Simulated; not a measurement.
# CH₂ClFOSi (SMILES FC1(Cl)O[SiH2]1): what the fields show

Input file:

```
crystal:
  periodic: [false, false, false]
  atoms:
    - {symbol: F, position_ang: [-0.309050, -1.230642, 1.517303]}
    - {symbol: C, position_ang: [0.262293, -0.694716, 0.425102]}
    - {symbol: Cl, position_ang: [1.854126, -1.410664, 0.208677]}
    - {symbol: O, position_ang: [-0.558260, -0.779308, -0.699959]}
    - {symbol: Si, position_ang: [-0.290459, 0.853911, -0.350738]}
    - {symbol: H, position_ang: [-1.459079, 1.599713, 0.155289]}
    - {symbol: H, position_ang: [0.561629, 1.593707, -1.301374]}
basis:
  gaussian: {orbitals: def2-TZVPP}
hamiltonian: {xc: pbe0, dispersion: d4}
output: {orbitals: {seedname: orbitals}}
```

Run with:

```sh
dft run in.yaml --threads 2 --pin off --events-out ev --progress --plain --max-ram 4352MiB
```

Geometry: PBE0-D4/def2-TZVP.

Level of theory: RKS PBE0-D4/def2-TZVPP.

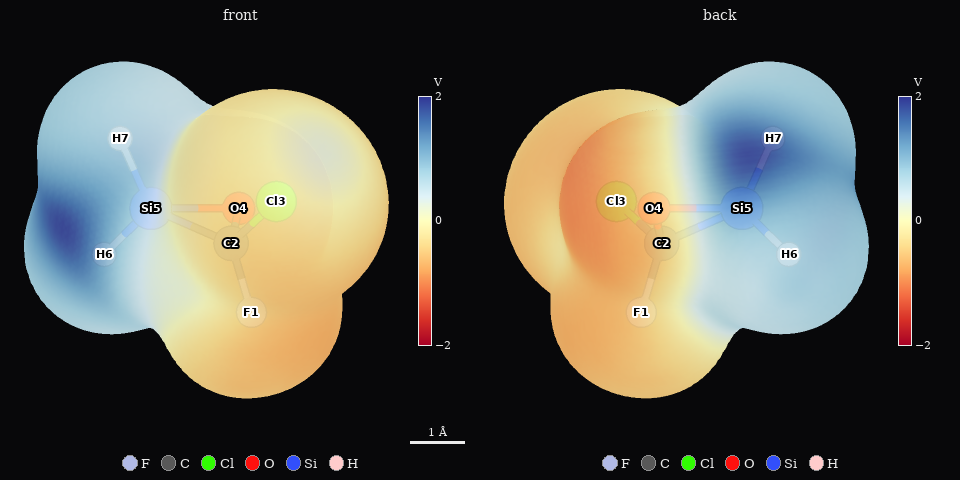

Figure 1. The electrostatic potential painted on the density surface at 0.001 e/bohr³, seen from the front and from behind; the colour scale runs from red (negative) to blue (positive).

**Which sites attract a positive test charge, and which a negative one?**

A positive charge is drawn to the negative regions and a negative charge to the positive ones. The most negative region (about −1.0 V) lies over O4, the most positive (about +1.9 V) over Si5. Cl3 shows a σ-hole: about +0.3 V at the tip opposite its bond, against about −0.4 V on its flanks. O4 is a likely acceptor of a hydrogen bond.

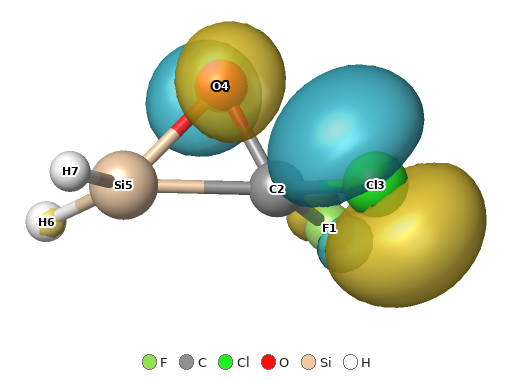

Figure 2. The HOMO−1 at ±0.15 Å⁻³ᐟ² (yellow and cyan are the two phases), seen from one side.

**Where does this orbital lie, and at what energy?**

It lies mainly on Cl3 (about 65 %) and O4 (about 20 %). Its energy is −9.01 eV.

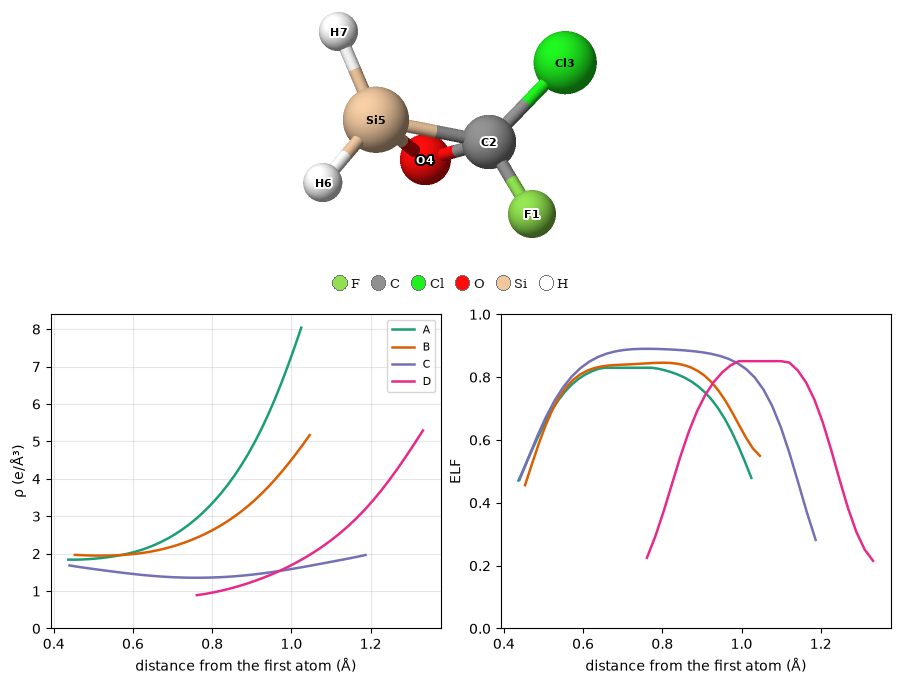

Figure 3. Electron density and electron localisation function along straight lines between neighbouring atoms. The curves leave out the atomic cores. The structure is drawn too.

**Which curve belongs to which contact (C–Cl, C–F, C–O and Si–O)? The first atom named is at distance zero.**

Curve A: C–F (1.34 Å): ρ is about 2.3 e/Å³ halfway, with its minimum of 1.8 e/Å³ about 0.5 Å from C; the ELF peaks at about 0.85 between the atoms: a polar covalent bond. Curve B: C–O (1.40 Å): ρ at the midpoint is about 2.2 e/Å³, with its minimum of 1.9 e/Å³ about 0.5 Å from C; the ELF peaks at about 0.85 between the atoms (a shared but strongly polarised pair). Curve C: C–Cl (1.76 Å): the density is about 1.4 e/Å³ at the midpoint; the ELF peaks at about 0.90 between the atoms (a covalent bond). Curve D: Si–O (1.69 Å): ρ is about 1.1 e/Å³ halfway; the ELF peaks at about 0.85 between the atoms (a shared but strongly polarised pair).

Timing: the PBE0-D4/def2-TZVPP single point behind this (7 atoms in its input) took 3.2 s of wall time on 2 threads of Arm Neoverse V2. The host was shared with other jobs. The program was a development build.
